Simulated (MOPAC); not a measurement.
**Frequency calculation, with input and output: CH$_{4}$AlCl (part 1 of 2)**

The run: frequency calculation of CH$_{4}$AlCl, SMILES [CH3][AlH][Cl]. Method and program: AM1, closed shell (MOPAC 23.2.5).

The geometry was optimised with AM1.

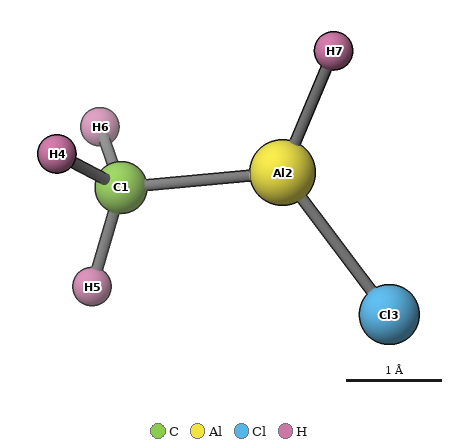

The structure (ball-and-stick view, seen at a tilt; atoms are numbered from 1 in the order of the input). Sticks mark near contacts. Bond lengths as drawn: Al–C 1.77 Å, Al–Cl 1.87 Å, Al–H 1.44 Å and C–H 1.12 Å.

### The input (run.mop)
```
FORCE THERMO(298,398,100) AM1 AUX(PRECISION=9) THREADS=1
job CH4AlCl

C     -0.617856 +1     0.415460 +1    -0.215666 +1
Al     0.798674 +1    -0.542101 +1     0.250376 +1
Cl     0.661117 +1    -1.879188 +1     1.551029 +1
H     -0.432440 +1     1.507310 +1    -0.041958 +1
H     -1.549922 +1     0.145495 +1     0.335775 +1
H     -0.832486 +1     0.297695 +1    -1.309716 +1
H      2.073333 +1    -0.302641 +1    -0.366879 +1
```

Run on 1 thread of Arm Neoverse V2, 24 GiB of memory available, shared host.

Launch command:
```bash
mopac run.mop
```

### The program's output
```
MOPAC v23.2.5
AM1 CALCULATION RESULTS

 *  AM1        - The AM1 Hamiltonian to be used
 *  FORCE      - FORCE CALCULATION SPECIFIED
 *  THREADS=1  - MULTI-THREADING NOT USED
 *  AUX        - OUTPUT AUXILIARY INFORMATION
 *  THERMO     - THERMODYNAMIC QUANTITIES TO BE CALCULATED
FORCE THERMO(298,398,100) AM1 AUX(PRECISION=9) THREADS=1
 job CH4AlCl

   ATOM   CHEMICAL          X               Y               Z
  NUMBER   SYMBOL      (ANGSTROMS)     (ANGSTROMS)     (ANGSTROMS)

     1       C         -0.61785600  *   0.41546000  *  -0.21566600  *
     2      Al          0.79867400  *  -0.54210100  *   0.25037600  *
     3      Cl          0.66111700  *  -1.87918800  *   1.55102900  *
     4       H         -0.43244000  *   1.50731000  *  -0.04195800  *
     5       H         -1.54992200  *   0.14549500  *   0.33577500  *
     6       H         -0.83248600  *   0.29769500  *  -1.30971600  *
     7       H          2.07333300  *  -0.30264100  *  -0.36687900  *

          CARTESIAN COORDINATES

    NO.       ATOM           X           Y           Z

     1         C         -0.6179      0.4155     -0.2157
     2        Al          0.7987     -0.5421      0.2504
     3        Cl          0.6611     -1.8792      1.5510
     4         H         -0.4324      1.5073     -0.0420
     5         H         -1.5499      0.1455      0.3358
     6         H         -0.8325      0.2977     -1.3097
     7         H          2.0733     -0.3026     -0.3669

           Empirical Formula: C H4 Al Cl  =     7 atoms

      MOLECULAR POINT GROUP   :   Cs

      RHF CALCULATION, NO. OF DOUBLY OCCUPIED LEVELS = 9

          HEAT OF FORMATION =     -54.045960 KCALS/MOLE

          CARTESIAN COORDINATE DERIVATIVES

   NUMBER  ATOM         X            Y            Z

     1       C     -0.016180    -0.011543    -0.006972
     2      Al      0.011398    -0.002793    -0.000105
     3      Cl      0.011873     0.010346     0.000310
     4       H      0.005494    -0.003561     0.008436
     5       H      0.002764     0.003775     0.002585
     6       H     -0.006607    -0.000274    -0.001238
     7       H     -0.008742     0.004051    -0.003016

 DIPOLE           X         Y         Z       TOTAL
 POINT-CHG.    -0.342    -0.853     0.001     0.919
 HYBRID        -0.494     0.428     0.001     0.654
 SUM           -0.836    -0.425     0.002     0.938

          GRADIENT NORM =   0.03346

          MOLECULAR WEIGHT =   78.48

          ROTATIONAL CONSTANTS IN CM(-1)

          A =    0.82025565   B =    0.13758930   C =    0.12056914

           PRINCIPAL MOMENTS OF INERTIA IN UNITS OF 10**(-40)*GRAM-CM**2

          A =       34.1269   B =      203.4515   C =      232.1718

          ORIENTATION OF MOLECULE IN FORCE CALCULATION

    NO.       ATOM         X         Y         Z

     1          C      -1.8572   -0.7100   -0.0000
     2         Al      -0.0850   -0.7100   -0.0000
     3         Cl       0.8695    0.8985   -0.0000
     4          H      -2.2533   -1.2579   -0.8942
     5          H      -2.3114    0.3096   -0.0079
     6          H      -2.2529   -1.2436    0.9031
     7          H       0.6421   -1.9486    0.0002

    FIRST DERIVATIVES WILL BE USED IN THE CALCULATION OF SECOND DERIVATIVES

          ESTIMATED TIME TO COMPLETE CALCULATION =        0.16 SECONDS

    FOR POINT-GROUP Cs   THERE ARE   2 UNIQUE SYMMETRY FUNCTIONS.

 STEP:   1 TIME =     0.00 SECS, INTEGRAL =      0.00 TIME LEFT: 172800.00
 STEP:   2 TIME =     0.00 SECS, INTEGRAL =      0.00 TIME LEFT: 172800.00
 STEP:   3 TIME =     0.00 SECS, INTEGRAL =      0.00 TIME LEFT: 172800.00
 STEP:   4 TIME =     0.00 SECS, INTEGRAL =      0.01 TIME LEFT: 172799.99
 STEP:   5 TIME =     0.00 SECS, INTEGRAL =      0.01 TIME LEFT: 172799.99
 STEP:   6 TIME =     0.00 SECS, INTEGRAL =      0.01 TIME LEFT: 172799.99
 STEP:   7 TIME =     0.00 SECS, INTEGRAL =      0.01 TIME LEFT: 172799.99
 STEP:   8 TIME =     0.00 SECS, INTEGRAL =      0.02 TIME LEFT: 172799.98
 STEP:   9 TIME =     0.00 SECS, INTEGRAL =      0.02 TIME LEFT: 172799.98
 STEP:  10 TIME =     0.00 SECS, INTEGRAL =      0.02 TIME LEFT: 172799.98
 STEP:  11 TIME =     0.00 SECS, INTEGRAL =      0.02 TIME LEFT: 172799.98
 STEP:  12 TIME =     0.00 SECS, INTEGRAL =      0.02 TIME LEFT: 172799.98
 STEP:  13 TIME =     0.00 SECS, INTEGRAL =      0.02 TIME LEFT: 172799.98
 STEP:  14 TIME =     0.00 SECS, INTEGRAL =      0.02 TIME LEFT: 172799.98
 STEP:  15 TIME =     0.00 SECS, INTEGRAL =      0.02 TIME LEFT: 172799.98
 STEP:  16                       INTEGRAL =      0.02 TIME LEFT: 172799.98
 STEP:  17                       INTEGRAL =      0.02 TIME LEFT: 172799.98
 STEP:  18                       INTEGRAL =      0.02 TIME LEFT: 172799.98
 STEP:  19 TIME =     0.00 SECS, INTEGRAL =      0.03 TIME LEFT: 172799.97
 STEP:  20 TIME =     0.00 SECS, INTEGRAL =      0.03 TIME LEFT: 172799.97
 STEP:  21 TIME =     0.00 SECS, INTEGRAL =      0.03 TIME LEFT: 172799.97

(To convert to Hartree/Bohr^2, multiply by (10^(-21) x N x a0^2)/(4.184 x 627.51) =  0.0642)

           FORCE MATRIX IN MILLIDYNES/ANGSTROM

                  C  1      Al  2      Cl  3       H  4       H  5       H  6
 ------------------------------------------------------------------------------
     C    1  11.786204
    Al    2   2.892234   7.563168
    Cl    3   0.294729   3.576187   3.942174
     H    4   4.468143   0.566471   0.032467   5.333376
     H    5   4.612907   0.530369   0.016227   0.577210   5.446957
     H    6   4.465053   0.566531   0.031626   0.590863   0.577884   5.333376
     H    7   0.190260   2.045563   0.221296   0.023504   0.037130   0.023620

                  H  7
 ------------------
     H    7   2.195040

          HEAT OF FORMATION =     -54.045960 KCALS/MOLE

          ZERO POINT ENERGY      28.292 KCAL/MOL

         NOTE: SYSTEM IS NOT A GROUND STATE, THEREFORE ZERO POINT
         ENERGY IS NOT MEANINGFULL. ZERO POINT ENERGY PRINTED
         DOES NOT INCLUDE THE  1 IMAGINARY FREQUENCIES

           NORMAL COORDINATE ANALYSIS (Total motion = 1 Angstrom)

   Root No.       1         2         3         4         5         6         7         8

                 1 A"      1 A'      2 A"      2 A'      3 A'      3 A"      4 A'      5 A'

                -130.6     194.4     466.2     612.7     669.6     793.1     860.2     871.1

           1   -0.0000   -0.0548    0.0000    0.1040   -0.0187    0.0000    0.0979   -0.0953
           2    0.0000   -0.1145   -0.0000    0.0342   -0.0119   -0.0001   -0.0644   -0.0521
           3   -0.0100   -0.0001    0.0075   -0.0001    0.0000   -0.0682    0.0001    0.0001
           4   -0.0000   -0.0557    0.0000    0.0318   -0.0076    0.0000   -0.0509    0.0676
           5   -0.0000    0.0705   -0.0000    0.1304    0.0121   -0.0000    0.0148    0.0353
           6    0.0244    0.0000   -0.0483    0.0000   -0.0000    0.0260   -0.0000   -0.0000
           7    0.0000    0.0667   -0.0000   -0.0661   -0.0011   -0.0000    0.0030   -0.0076
           8   -0.0000   -0.0014    0.0000   -0.1079   -0.0187    0.0000    0.0037   -0.0127
           9   -0.0146    0.0000    0.0121    0.0000   -0.0000   -0.0026   -0.0000   -0.0000
          10    0.0213    0.0257   -0.1246    0.2047   -0.0884   -0.3262   -0.0970   -0.2151
          11    0.2558   -0.1782    0.0101   -0.0521    0.0518    0.0033    0.0839    0.0696
          12   -0.1754    0.0015    0.0629   -0.0008   -0.0014    0.1013    0.0009    0.0015
          13    0.0000   -0.2027   -0.0000   -0.0899    0.1153   -0.0000    0.4187    0.1644
          14    0.0000   -0.1829   -0.0000   -0.0569    0.0555   -0.0001    0.1052    0.0730
          15    0.2577   -0.0001    0.0762   -0.0001    0.0001    0.1125    0.0002    0.0002
          16   -0.0213    0.0256    0.1246    0.2046   -0.0883    0.3263   -0.0969   -0.2150
          17   -0.2558   -0.1782   -0.0101   -0.0520    0.0517   -0.0035    0.0838    0.0695
          18   -0.1754   -0.0016    0.0629    0.0007    0.0014    0.1013   -0.0007   -0.0013
          19   -0.0000   -0.0492    0.0000   -0.0839    0.5243    0.0001   -0.1332   -0.1414
          20   -0.0000    0.0673    0.0000    0.0562    0.3158    0.0000   -0.0319   -0.0915
          21    0.0716    0.0001    0.5758    0.0001   -0.0001   -0.1075   -0.0002   -0.0002

   Root No.       9        10        11        12        13        14        15

                 6 A'      7 A'      4 A"      8 A'      5 A"      9 A'     10 A'

                1366.4    1379.3    1383.0    1945.5    3036.9    3059.0    3153.2

           1   -0.0224   -0.0630    0.0000   -0.0018   -0.0000   -0.0015    0.0244
           2   -0.0451    0.0117    0.0000   -0.0011    0.0000   -0.0477   -0.0061
           3   -0.0001   -0.0000   -0.0435    0.0000   -0.0549   -0.0000   -0.0001
           4   -0.0021   -0.0021   -0.0000    0.0183   -0.0000   -0.0005    0.0016
           5   -0.0006   -0.0001    0.0000   -0.0293    0.0000   -0.0008    0.0000
           6    0.0000    0.0001   -0.0004   -0.0000   -0.0009   -0.0000    0.0002
           7    0.0003    0.0000    0.0000    0.0002    0.0000    0.0000   -0.0000
           8    0.0002    0.0003   -0.0000   -0.0008   -0.0000    0.0000   -0.0001
           9   -0.0000   -0.0000   -0.0002    0.0000   -0.0000    0.0000   -0.0001
          10    0.1829    0.2415    0.1398    0.0002    0.1746    0.1020   -0.0924
          11    0.2933   -0.1523   -0.2104   -0.0003    0.2311    0.1134   -0.1441
          12   -0.2723   -0.0231    0.0459   -0.0001    0.3541    0.2287   -0.2354
          13   -0.0498    0.3229   -0.0001    0.0024    0.0000   -0.1739   -0.1489
          14   -0.0388    0.1591   -0.0000   -0.0022    0.0000    0.3614    0.3605
          15   -0.0001    0.0000    0.4360    0.0000   -0.0288   -0.0001   -0.0004
          16    0.1828    0.2413   -0.1401    0.0002   -0.1747    0.1019   -0.0926
          17    0.2935   -0.1520    0.2105   -0.0003   -0.2310    0.1134   -0.1436
          18    0.2722    0.0231    0.0459    0.0001    0.3541   -0.2288    0.2354
          19   -0.0031    0.0001   -0.0000   -0.4776   -0.0000   -0.0001   -0.0006
          20   -0.0023   -0.0010   -0.0000    0.8310   -0.0000    0.0003    0.0006
          21    0.0002    0.0002    0.0062   -0.0000    0.0004    0.0000    0.0006

           MASS-WEIGHTED COORDINATE ANALYSIS (NORMAL COORDINATES)

   Root No.       1         2         3         4         5         6         7         8

                 1 A"      1 A'      2 A"      2 A'      3 A'      3 A"      4 A'      5 A'

                -130.6     194.4     466.2     612.7     669.6     793.1     860.2     871.1

           1   -0.0000   -0.2244    0.0000    0.3150   -0.0976    0.0001    0.4888   -0.4813
           2    0.0000   -0.4688   -0.0001    0.1035   -0.0621   -0.0004   -0.3219   -0.2630
           3   -0.0643   -0.0002    0.0389   -0.0002    0.0002   -0.4089    0.0006    0.0005
           4   -0.0000   -0.3420    0.0001    0.1443   -0.0596    0.0002   -0.3808    0.5122
           5   -0.0000    0.4324   -0.0000    0.5921    0.0950   -0.0000    0.1110    0.2675
           6    0.2346    0.0002   -0.3749    0.0001   -0.0002    0.2333   -0.0004   -0.0003
           7    0.0000    0.4691   -0.0001   -0.3440   -0.0095   -0.0003    0.0253   -0.0663
           8   -0.0000   -0.0100    0.0001   -0.5613   -0.1681    0.0003    0.0317   -0.1100
           9   -0.1605    0.0000    0.1077    0.0000   -0.0000   -0.0263   -0.0001   -0.0001
          10    0.0396    0.0305   -0.1868    0.1796   -0.1339   -0.5668   -0.1404   -0.3148
          11    0.4755   -0.2114    0.0151   -0.0457    0.0784    0.0058    0.1215    0.1018
          12   -0.3260    0.0018    0.0944   -0.0007   -0.0021    0.1760    0.0013    0.0022
          13    0.0000   -0.2404   -0.0000   -0.0789    0.1747   -0.0000    0.6060    0.2407
          14    0.0000   -0.2169   -0.0000   -0.0499    0.0841   -0.0001    0.1522    0.1068
          15    0.4790   -0.0001    0.1143   -0.0001    0.0001    0.1954    0.0003    0.0003
          16   -0.0396    0.0304    0.1868    0.1795   -0.1338    0.5669   -0.1402   -0.3146
          17   -0.4755   -0.2113   -0.0152   -0.0457    0.0783   -0.0060    0.1213    0.1017
          18   -0.3260   -0.0019    0.0944    0.0006    0.0022    0.1760   -0.0009   -0.0019
          19   -0.0000   -0.0583    0.0000   -0.0736    0.7943    0.0001   -0.1928   -0.2070
          20   -0.0000    0.0798    0.0000    0.0493    0.4785    0.0000   -0.0461   -0.1339
          21    0.1331    0.0001    0.8633    0.0001   -0.0001   -0.1868   -0.0003   -0.0002

   Root No.       9        10        11        12        13        14        15

                 6 A'      7 A'      4 A"      8 A'      5 A"      9 A'     10 A'

                1366.4    1379.3    1383.0    1945.5    3036.9    3059.0    3153.2
```

Run time: the MOPAC run behind this (7 atoms in its input) took 0.08 s of wall time on one thread of Arm Neoverse V2. The machine was shared with other jobs.
